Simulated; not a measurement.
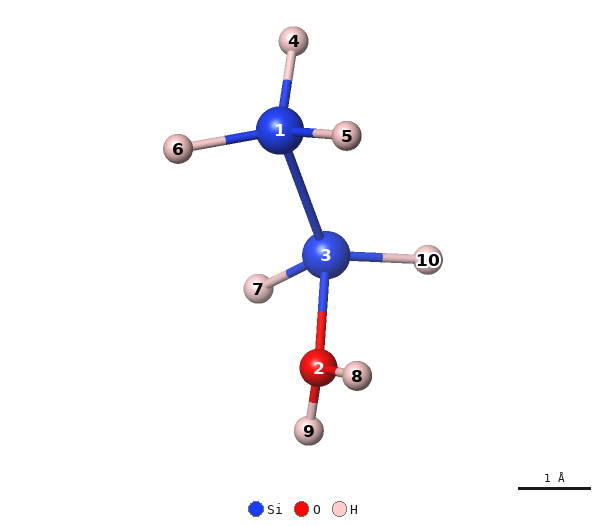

The view is orthographic, and the bar gives the scale. Charge +1, singlet. The computed structure is the end point of a PBE-D4/def2-SVP optimisation. No frequency run is at hand to confirm it as a minimum.

Write Cartesian coordinates in Å in the frame of the picture: x to the right, y up, z towards the viewer, origin at the mean of the atomic positions.

```xyz
10
H7OSi2
Si  -0.41   1.58   0.59
O    0.13  -1.74   0.20
Si   0.23  -0.16  -0.86
H   -0.22   2.83  -0.22
H    0.52   1.51   1.76
H   -1.84   1.32   0.97
H   -0.71  -0.63  -1.92
H    0.67  -1.85   1.02
H   -0.01  -2.62  -0.21
H    1.66  -0.23  -1.33
```

Run time: the calculation behind this (10 atoms in its input) took 35 s of wall time on 2 threads of Arm Neoverse V1. The host was shared with other jobs. The program was a development build.
